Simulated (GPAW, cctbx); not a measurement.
# What bonds do to a routine refinement of Mn₃CuN

Mn₃CuN (space group Pm3̄m, No. 221), a = 3.833 Å. X-ray intensities were simulated from a density by PBE in GPAW (a 550 eV cutoff and 6 × 6 × 6 k-points), with known thermal motion and noise (60,000 counts for the strongest reflection, and 0.5 % on top), and then refined in cctbx with spherical atoms, as is usual. The goodness of fit tells how far the misfit exceeds the noise, for three ranges of the data; d is the spacing of the reflecting planes.

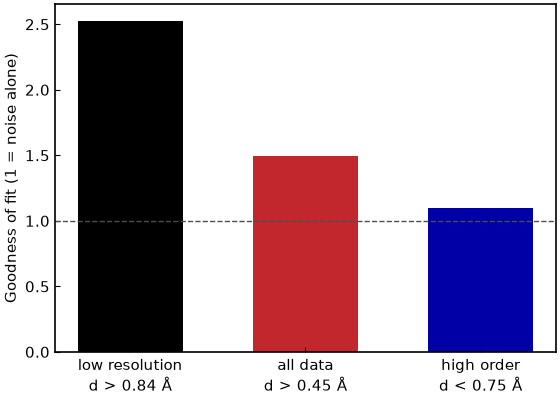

With the low-resolution data alone the goodness of fit is 2.5, with the high-order data 1.1. The shared and shifted outer electrons show at low angles; at high angles the cores do nearly all of the scattering, and they stay spherical. In all three fits the displacement parameters stay within 5 % or three standard uncertainties of the true ones.

| data | unique reflections | goodness of fit | R1 (%) |
| --- | --- | --- | --- |
| low resolution | 21 | 2.53 | 0.43 |
| all data | 93 | 1.50 | 0.44 |
| high order | 65 | 1.10 | 0.43 |

The run says nothing on whether this crystal structure is the stable one.

What the underlying runs cost (Mn3CuN), on shared hosts:

| program | run | level | atoms | k-mesh | cutoff | hardware | runs | wall time |
| --- | --- | --- | --- | --- | --- | --- | --- | --- |
| GPAW | SCF and density | PBE, spin-polarised | 5 | 6×6×6 | 550 eV | 4 MPI ranks of Arm Neoverse N1 | 1 | 67 s |
| cctbx | simulated reflections | – | – | – | – | 1 thread of Arm Neoverse N1 | 1 | 0.71 s |
| cctbx | refinement | – | – | – | – | 1 thread of Arm Neoverse N1 | 3 | 0.66 to 1.2 s each |

Each time is that of one step. Some steps read the files of earlier runs, which need not all be listed here.
